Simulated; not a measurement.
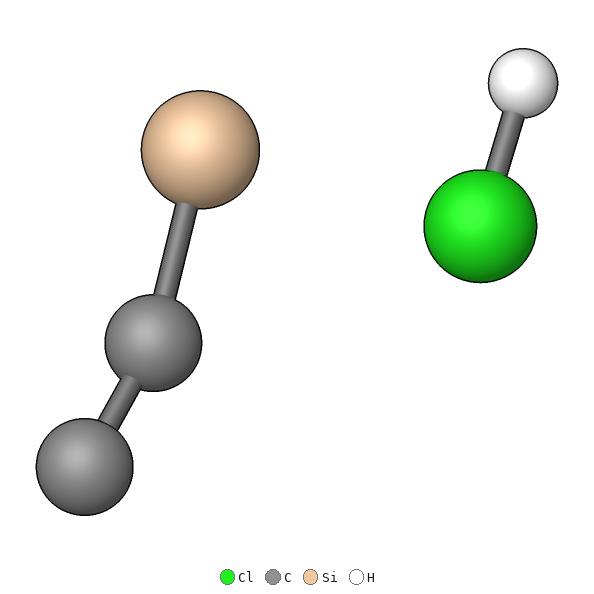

The geometry was computed by an optimisation with PBE-D4/def2-SVP. No frequency run is at hand to confirm it as a minimum. Properties computed with RKS PBE-D4/def2-SVP.

Predict the main results.

The species is C₂HClSi.
- dipole moment: 6.58 D

Run time: the run behind this (5 atoms in its input) took 34 s (wall time) on 2 threads of Arm Neoverse V2. The host was shared, and the program was a development build.
